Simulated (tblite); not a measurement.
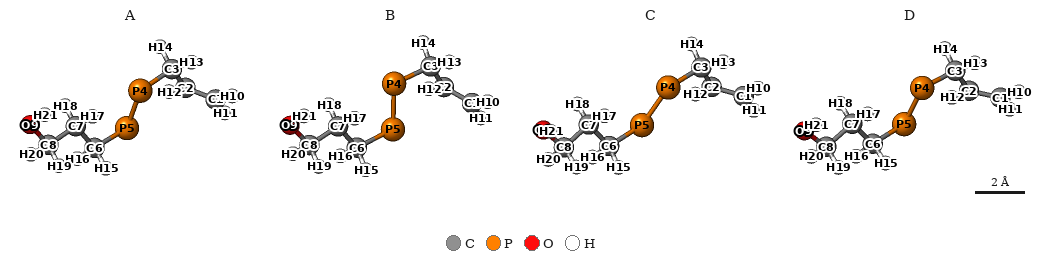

4 geometries from one relaxation of C6H12OP2, in shuffled order. A ball-and-stick model, seen at a tilt.

Theory: GFN2-xTB geometry optimisation, gas phase in tblite. 

### Put them in the order of the run, from the start to the converged end.

C, D, A, B. They are steps 0, 23, 73, 141, at +1.787 eV, +0.146 eV, +0.036 eV relative to the last. The atom that moves furthest after the best rigid fit is H21 (0.91 Å). Largest moves by element: H 0.91 Å, C 0.63 Å, P 0.60 Å, O 0.35 Å. Among the contacts that change: O9–H21 1.012 → 0.964 Å, P4–P5 1.983 → 2.031 Å, C1–C2 1.366 → 1.322 Å, P5–C6 1.834 → 1.868 Å. Bond angles that change, for instance: P4–P5–C6 126.9° → 101.8°, C3–P4–P5 124.6° → 100.3°, C1–C2–C3 115.8° → 124.2°. Among other motions, groups turn about C8–O9 by about 40°, P5–C6 by about 30°, C3–P4 by about 25°. After 141 geometry steps the energy has fallen by 1.787 eV. Cost: 1.7 s on 1 thread of Intel(R) Xeon(R) 6975P-C, on a shared host.
